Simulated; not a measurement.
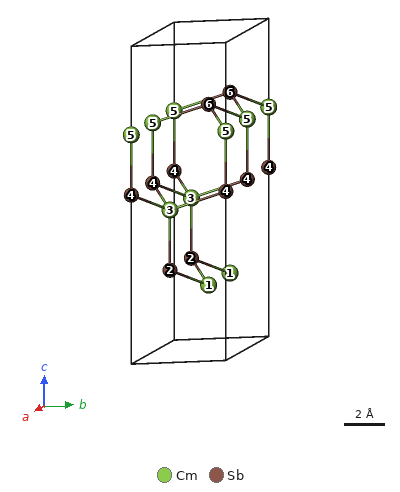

Figure 1. The structure as given in the input (ball-and-stick view of the 2 × 1 repeat of the cell, with the vacuum cut short, seen slightly off an axis; atoms are numbered from 1 in the order of the input).

**Geometry relaxation, with input and output: CmSb (part 1 of 3)**

The run: geometry relaxation of CmSb (slab, 6 atoms in the cell). Method and program: DFT PBE+U, scalar-relativistic, plane waves, PAW, Ueff = 4 eV on Cm f, spin-polarised.

It belongs to a series of runs on one base structure; here: (1 1 1) slab, atoms relaxed. Figures and captions count atoms from 1; the log counts them from 0 in places.

**Input file**
```yaml
crystal:
  lattice:
    - [5.0256582182, 0.0, 0.0]
    - [-2.5128291091, 4.3523476877, 0.0]
    - [0.0, 0.0, 24.2327236921]
  atoms:
    - { symbol: Cm, position: [0.3333333333, 0.6666666667, 0.3094988453], spin: 7.6 }
    - { symbol: Sb, position: [0.6666666667, 0.3333333333, 0.3518324352] }
    - { symbol: Cm, position: [0.6666666667, 0.3333333333, 0.478833205], spin: 7.6 }
    - { symbol: Sb, position: [0.0, 0.0, 0.521166795] }
    - { symbol: Cm, position: [0.0, 0.0, 0.6481675648], spin: 7.6 }
    - { symbol: Sb, position: [0.3333333333, 0.6666666667, 0.6905011547] }
basis:
  ecutwfc: 420
kpoints:
  mp_grid: { grid: [6, 6, 1] }
hamiltonian:
  xc: pbe
  hubbard: { sites: [{ species: Cm, l: f, u_eff: 4.0 }] }
scf:
  occupations: { method: gaussian, width: 0.05 }
  lower_state_search: "off"
output:
  forces: true
  eigenvalues: true
  populations: true
  write_density: true
  write_potential: true
  elf: true
  volumetric_format: npy
magnetization:
  spin_polarized: true
relax:
  adjacent_minimum: "off"
  f_tol: 0.02
  max_steps: 60
efield:
  axis: 3
  dipole_correction: true
  ramp_width: 0.04
checkpoint:
  read: start.run
  write: ck
  compress: false
  write_wavefunctions: false
  write_every: 100000
```

Machine: 4 threads of Intel Xeon (Granite Rapids), 192 GiB of memory available, shared host.

Run as:
```bash
dft run input.yaml --threads 4 --pin off --max-ram 10240MiB --backend cpu --events-out ev --progress --plain --runs-dir out
```

**What the program printed**
```
Cm: projections on atomic orbitals take those of the free atom [Xe 4f14 5d10] 5f7 6s2 6p6 6d1 7s2, of charge +0.00 (hamiltonian.pseudopotentials.projection_atoms); the dataset's partial waves leave at most 1.5e-4 of an orbital's norm unspanned inside its sphere
Sb: projections on atomic orbitals take those of the free atom [Kr] 4d10 5s2 5p3, of charge +0.00 (hamiltonian.pseudopotentials.projection_atoms); the dataset's partial waves leave at most 3.6e-6 of an orbital's norm unspanned inside its sphere
Engine: dft, x86_64-unknown-linux-gnu
Pseudopotentials: kind: paw
Pseudopotential: Cm, paw, valence charge 18, recommended cutoff 420 eV (normal), Cm.paw
Pseudopotential: Sb, paw, valence charge 15, recommended cutoff 420 eV (normal), Sb.paw
Functional definition: PBE
  parameter kappa = 0.804
  parameter beta = 0.06672455060314922
  exchange = pbe_x(kappa = kappa, mu = beta*pi^2/3)
  correlation = pbe_c(beta = beta)
Crystal: 6 atoms, lattice volume = 530.052 Å³
Basis set: ecut = 420 eV, 10431 PW (Γ), exchange–correlation on 72×72×324 points (8 copies of the dense FFT grid, shifted against one another)
Bands: 74, of which v1, the nominal top of the filled ones, is band 50 counted from 1 (49 counted from 0)
Symmetry: 6 space group operations
k-points: 7 of 36 (time reversal used)
Non-local potential: Cm, projectors of the file, l = 0: 3, l = 1: 2, l = 2: 2, l = 3: 3
Non-local potential: Sb, projectors of the file, l = 0: 2, l = 1: 2, l = 2: 2, l = 3: 2
PAW form: soft (Blöchl's): semilocal exchange-correlation on the pseudo side does not see the compensation charge
PAW one-centre angular grid: Cm, 590 points (default); XC on 64 Gauss nodes
PAW one-centre angular grid: Sb, 590 points (default); XC on 64 Gauss nodes
Initial density: read from a saved state, or passed on in memory by an earlier SCF of this step, an earlier step, the calling program or the single point that the run made first
Stability of the state it starts from, as read at its close in the collinear treatment: not read, because the mixer in use, unlike msr1, does not test its closes by its own steps (another_mixer); its run was given moments
Starting moments: Σ|m| = 22.8 μB on 3 of 6 sites; this step starts from the density that it was given
Initial wavefunctions: pseudopotential atomic-orbital guess
Functional: x = pbe(κ = 0.804, μ = 0.2195149727645171), c = pbe(β = 0.06672455060314922)
iter 1 solved again at ethr=4.06e-7 eV; its pass at ethr=3.10e-3 eV (dr2=4.02e-4 eV) is discarded
SCF iter   1: F=—  HF=-68036.294460 eV  |F-HF|=—  |Δ(HF+E_count)|=         —  Δρ=8.26e-7 (↑8.26e-7 ↓8.15e-7)  dr2=1.34e-8  dr2_m=5.10e-10  M=21.000 μB ∫|m|=22.856 μB  β_m=1.20  ethr=4.06e-7  p=-0.282 e·Å  D=-9.64e-2 V/Å  ΔV_dip=2.34 eV  dr2_dipole=1.33e-9  V_vac-E_F(+/−)=5.23/2.89 eV  ⟨swp⟩=4.1  Hψ=7305  notcnv=0
efield: sawtooth ramp at fractional position 0.9800 (placed from the atoms, in the widest stretch of the axis that holds none; the zero of the levels goes with the place), width 0.0400; the density the first Hamiltonian is built on has a dipole p = -0.282 e·Å; the dipole correction subtracts the counter field D = -9.64e-2 V/Å, which shifts the + side's vacuum level by +2.34 eV against the − side's; the planar-averaged density in the ramp window peaks in size at 7.9e-6 e/Å³
eigensolver tolerance schedule: the retry pair's looser diagonalisation over-reported the residual by 30043.22 of it (diagonalisation noise at an unbounded share of the residual, at the tolerance the schedule requests for it); recorded, not acted on — ethr = c·dr2/N_el stays at c = 1.0e-1
preconditioner: auto → none  [metal: Δε(μ)=0.015 eV  Ē_g=6.735 eV  σ=0.050 eV  W_gap=0.17  n_scr=80 (ndim 8)  ℏωp=10.8 eV  f_vac=0.476  D(μ)=7.90/eV (n_scr^D=54)]
SCF iter   2: F=—  HF=-68036.294508 eV  |F-HF|=—  |Δ(HF+E_count)|=   4.81e-5  Δρ=2.87e-6 (↑2.87e-6 ↓4.88e-7)  dr2=1.97e-6  dr2_m=1.00e-8  M=21.000 μB ∫|m|=22.857 μB  β_m=1.20  ethr=1.35e-11  p=-0.283 e·Å  D=-9.64e-2 V/Å  ΔV_dip=2.34 eV  dr2_dipole=1.60e-6  V_vac-E_F(+/−)=5.23/2.89 eV  ⟨swp⟩=16.4  Hψ=8045  notcnv=0  κ⁻¹=1.0e0(r=1)
SCF iter   3: F=-68036.294508 eV  HF=-68036.294508 eV  |F-HF|=7.01e-9  |Δ(HF+E_count)|=   3.44e-8  Δρ=5.78e-7 (↑5.78e-7 ↓4.68e-7)  dr2=1.24e-8  dr2_m=4.47e-10  M=21.000 μB ∫|m|=22.856 μB  ethr=1.35e-11  p=-0.282 e·Å  D=-9.64e-2 V/Å  ΔV_dip=2.34 eV  dr2_dipole=4.76e-9  V_vac-E_F(+/−)=5.23/2.89 eV  ⟨swp⟩=5.9  Hψ=4914  notcnv=0
SCF 1 converged in 3 iterations: F = -68036.294508 eV  dr2 = 1.24e-8
  greatest PAW one-centre occupation: 0.996 electrons in one spin orbital (limit 2), on the Sb atom at site 5 (counted from 0), in its partial waves of l = 2
relax step   1: F+E_penalty+E_count = -68036.29450776 eV  Δ(F+E_penalty+E_count) = +0.000e0 eV  max|allowed force component| = 5.891e-1 eV/Å  Δτ_max = 0.0000 Å  (3 SCF iters, accepted)
Initial density: handed on by an earlier stage of this run
Initial wavefunctions: those handed on with the density
iter 1 solved again at ethr=6.43e-5 eV; its pass at ethr=3.10e-3 eV (dr2=6.37e-2 eV) is discarded
SCF iter   1: F=—  HF=-68035.287256 eV  |F-HF|=—  |Δ(HF+E_count)|=         —  Δρ=1.76e-2 (↑1.65e-2 ↓1.76e-2)  dr2=7.47e-2  dr2_m=1.40e0  M=21.000 μB ∫|m|=22.776 μB  β_m=1.20  ethr=6.43e-5  p=-0.282 e·Å  D=-9.64e-2 V/Å  ΔV_dip=2.34 eV  dr2_dipole=1.62e-2  V_vac-E_F(+/−)=5.26/2.92 eV  ⟨swp⟩=1.3  Hψ=4250  notcnv=0  defer=105
efield: sawtooth ramp at fractional position 0.9800 (handed on by an earlier solve), width 0.0400; the density the first Hamiltonian is built on has a dipole p = -0.282 e·Å; the dipole correction subtracts the counter field D = -9.64e-2 V/Å, which shifts the + side's vacuum level by +2.34 eV against the − side's; the planar-averaged density in the ramp window peaks in size at 7.9e-6 e/Å³
preconditioner: auto → none  [metal: Δε(μ)=0.057 eV  Ē_g=6.802 eV  σ=0.050 eV  W_gap=0.48  n_scr=80 (ndim 8)  ℏωp=10.8 eV  f_vac=0.486  D(μ)=6.69/eV (n_scr^D=28)]
SCF iter   2: F=—  HF=-68036.531761 eV  |F-HF|=—  |Δ(HF+E_count)|=    1.24e0  Δρ=5.35e-3 (↑5.35e-3 ↓1.63e-3)  dr2=5.19e0  dr2_m=4.08e-2  M=21.000 μB ∫|m|=22.077 μB  β_m=1.20  ethr=6.43e-5  p=-0.190 e·Å  D=-6.49e-2 V/Å  ΔV_dip=1.57 eV  dr2_dipole=4.15e0  V_vac-E_F(+/−)=4.84/3.27 eV  ⟨swp⟩=3.4  Hψ=3142  notcnv=0  defer=106  κ⁻¹=1.0e0(r=1)
preconditioner: auto → Resta (q_TF=auto, 2.063 Å⁻¹)  ε∞=3.5  [insulator: Δε(μ)=0.116 eV  Ē_g=6.822 eV  σ=0.050 eV  W_gap=0.67  n_scr=80 (ndim 8)  ℏωp=10.8 eV  f_vac=0.486  D(μ)=1.24/eV (n_scr^D=4)  ε∞_Penn≈3.5  vacuum switching on, ρ_ref=3.4e-3 e/Å³]
spin=Collinear: Resta preconditioning applied to the charge; magnetization (m = ρ↑ − ρ↓) channel mixes plain (no charge-response kernel on spin).
SCF iter   3: F=—  HF=-68036.402864 eV  |F-HF|=—  |Δ(HF+E_count)|=   1.29e-1  Δρ=3.76e-3 (↑3.76e-3 ↓1.68e-3)  dr2=3.13e0  dr2_m=2.14e-2  M=21.272 μB ∫|m|=23.079 μB  β_m=1.20  ethr=6.43e-5  p=-0.325 e·Å  D=-1.11e-1 V/Å  ΔV_dip=2.69 eV  dr2_dipole=2.36e0  V_vac-E_F(+/−)=5.39/2.70 eV  ⟨swp⟩=3.1  Hψ=2062  notcnv=0  defer=123  κ⁻¹=3.0e-2(r=2)
SCF iter   4: F=—  HF=-68036.368845 eV  |F-HF|=—  |Δ(HF+E_count)|=   3.40e-2  Δρ=1.46e-3 (↑1.46e-3 ↓9.09e-4)  dr2=4.96e-1  dr2_m=1.51e-3  M=21.000 μB ∫|m|=22.480 μB  β_m=1.20  ethr=6.43e-5  p=-0.273 e·Å  D=-9.30e-2 V/Å  ΔV_dip=2.25 eV  dr2_dipole=3.70e-1  V_vac-E_F(+/−)=5.13/2.88 eV  ⟨swp⟩=2.9  Hψ=2228  notcnv=0  defer=115  κ⁻¹=1.9e-4(r=3)
SCF iter   5: F=—  HF=-68036.358182 eV  |F-HF|=—  |Δ(HF+E_count)|=   1.07e-2  Δρ=6.47e-4 (↑6.47e-4 ↓5.73e-4)  dr2=1.78e-2  dr2_m=3.84e-4  M=21.002 μB ∫|m|=22.732 μB  β_m=1.20  ethr=6.43e-5  p=-0.295 e·Å  D=-1.01e-1 V/Å  ΔV_dip=2.44 eV  dr2_dipole=1.08e-2  V_vac-E_F(+/−)=5.26/2.82 eV  ⟨swp⟩=1.9  Hψ=1285  notcnv=0  defer=105  κ⁻¹=5.6e-5(r=4)
SCF iter   6: F=—  HF=-68036.358959 eV  |F-HF|=—  |Δ(HF+E_count)|=   7.77e-4  Δρ=3.84e-4 (↑3.84e-4 ↓3.14e-4)  dr2=9.04e-3  dr2_m=1.64e-4  M=21.000 μB ∫|m|=22.698 μB  β_m=1.20  ethr=1.80e-5  p=-0.282 e·Å  D=-9.63e-2 V/Å  ΔV_dip=2.33 eV  dr2_dipole=5.42e-3  V_vac-E_F(+/−)=5.19/2.86 eV  ⟨swp⟩=2.0  Hψ=1324  notcnv=0  defer=105  κ⁻¹=1.4e-5(r=5)
SCF iter   7: F=—  HF=-68036.359312 eV  |F-HF|=—  |Δ(HF+E_count)|=   3.52e-4  Δρ=1.99e-4 (↑1.99e-4 ↓1.70e-4)  dr2=4.85e-3  dr2_m=2.58e-5  M=21.000 μB ∫|m|=22.702 μB  β_m=1.20  ethr=9.13e-6  p=-0.284 e·Å  D=-9.68e-2 V/Å  ΔV_dip=2.35 eV  dr2_dipole=3.04e-3  V_vac-E_F(+/−)=5.20/2.86 eV  ⟨swp⟩=1.1  Hψ=996  notcnv=0  defer=106  κ⁻¹=5.9e-6(r=6)
SCF iter   8: F=—  HF=-68036.359441 eV  |F-HF|=—  |Δ(HF+E_count)|=   1.29e-4  Δρ=7.06e-5 (↑7.06e-5 ↓5.36e-5)  dr2=7.37e-4  dr2_m=5.50e-6  M=21.000 μB ∫|m|=22.711 μB  β_m=1.20  ethr=4.90e-6  p=-0.284 e·Å  D=-9.71e-2 V/Å  ΔV_dip=2.35 eV  dr2_dipole=4.71e-4  V_vac-E_F(+/−)=5.21/2.86 eV  ⟨swp⟩=1.2  Hψ=942  notcnv=0  defer=106  κ⁻¹=1.1e-6(r=7)
SCF iter   9: F=—  HF=-68036.359474 eV  |F-HF|=—  |Δ(HF+E_count)|=   3.36e-5  Δρ=2.86e-5 (↑2.77e-5 ↓2.86e-5)  dr2=2.49e-5  dr2_m=3.78e-7  M=21.000 μB ∫|m|=22.720 μB  β_m=1.20  ethr=7.44e-7  p=-0.285 e·Å  D=-9.72e-2 V/Å  ΔV_dip=2.35 eV  dr2_dipole=1.32e-9  V_vac-E_F(+/−)=5.22/2.86 eV  ⟨swp⟩=1.2  Hψ=934  notcnv=0  defer=106  κ⁻¹=2.2e-7(r=8)
SCF iter  10: F=-68036.359493 eV  HF=-68036.359489 eV  |F-HF|=4.04e-6  |Δ(HF+E_count)|=   1.42e-5  Δρ=1.65e-5 (↑1.62e-5 ↓1.65e-5)  dr2=7.95e-6  dr2_m=1.65e-7  M=21.000 μB ∫|m|=22.721 μB  ethr=2.19e-8  p=-0.285 e·Å  D=-9.71e-2 V/Å  ΔV_dip=2.35 eV  dr2_dipole=8.75e-7  V_vac-E_F(+/−)=5.22/2.86 eV  ⟨swp⟩=20.1  Hψ=9039  notcnv=0
SCF 2 converged in 10 iterations: F = -68036.359493 eV  dr2 = 7.95e-6
[... from here on the iterations of each SCF are left out, up to the last one ...]
relax step   2: F+E_penalty+E_count = -68036.35949267 eV  Δ(F+E_penalty+E_count) = -6.498e-2 eV  max|allowed force component| = 1.985e-1 eV/Å  Δτ_max = 0.1650 Å  (10 SCF iters, dr2 threshold 2.17e-5 eV, accepted)
efield: sawtooth ramp at fractional position 0.9800 (handed on by an earlier solve), width 0.0400; the density the first Hamiltonian is built on has a dipole p = -0.285 e·Å; the dipole correction subtracts the counter field D = -9.71e-2 V/Å, which shifts the + side's vacuum level by +2.35 eV against the − side's; the planar-averaged density in the ramp window peaks in size at 5.1e-6 e/Å³
preconditioner: auto → none  [metal: Δε(μ)=0.046 eV  Ē_g=6.783 eV  σ=0.050 eV  W_gap=0.43  n_scr=80 (ndim 8)  ℏωp=10.8 eV  f_vac=0.491  D(μ)=5.35/eV (n_scr^D=10)]
preconditioner: auto → Resta (q_TF=auto, 2.063 Å⁻¹)  ε∞=3.6  [insulator: Δε(μ)=0.055 eV  Ē_g=6.753 eV  σ=0.050 eV  W_gap=0.56  n_scr=80 (ndim 8)  ℏωp=10.8 eV  f_vac=0.491  D(μ)=4.19/eV (n_scr^D=8)  ε∞_Penn≈3.6  vacuum switching on, ρ_ref=3.3e-3 e/Å³]
spin=Collinear: Resta preconditioning applied to the charge; magnetization (m = ρ↑ − ρ↓) channel mixes plain (no charge-response kernel on spin).
SCF 3 converged in 11 iterations: F = -68036.372908 eV  dr2 = 7.72e-7
relax step   3: F+E_penalty+E_count = -68036.37290780 eV  Δ(F+E_penalty+E_count) = -1.342e-2 eV  max|allowed force component| = 4.270e-2 eV/Å  Δτ_max = 0.0807 Å  (11 SCF iters, dr2 threshold 2.46e-6 eV, accepted)
efield: sawtooth ramp at fractional position 0.9800 (handed on by an earlier solve), width 0.0400; the density the first Hamiltonian is built on has a dipole p = -0.284 e·Å; the dipole correction subtracts the counter field D = -9.70e-2 V/Å, which shifts the + side's vacuum level by +2.35 eV against the − side's; the planar-averaged density in the ramp window peaks in size at 4.2e-6 e/Å³
preconditioner: auto → Resta (q_TF=auto, 2.063 Å⁻¹)  ε∞=3.5  [insulator: Δε(μ)=0.066 eV  Ē_g=6.794 eV  σ=0.050 eV  W_gap=0.54  n_scr=80 (ndim 8)  ℏωp=10.8 eV  f_vac=0.494  D(μ)=4.91/eV (n_scr^D=8)  ε∞_Penn≈3.5  vacuum switching on, ρ_ref=3.3e-3 e/Å³]
spin=Collinear: Resta preconditioning applied to the charge; magnetization (m = ρ↑ − ρ↓) channel mixes plain (no charge-response kernel on spin).
SCF 4 converged in 12 iterations: F = -68036.374646 eV  dr2 = 5.28e-8
relax step   4: F+E_penalty+E_count = -68036.37464587 eV  Δ(F+E_penalty+E_count) = -1.738e-3 eV  max|allowed force component| = 2.168e-2 eV/Å  Δτ_max = 0.0594 Å  (12 SCF iters, accepted)
```

The PBE+U relaxation behind this (6 atoms in its input) needed 63 s on 4 threads of Intel Xeon 6975P-C (Granite Rapids). The machine was shared, so the time is rough. The program was a development build.
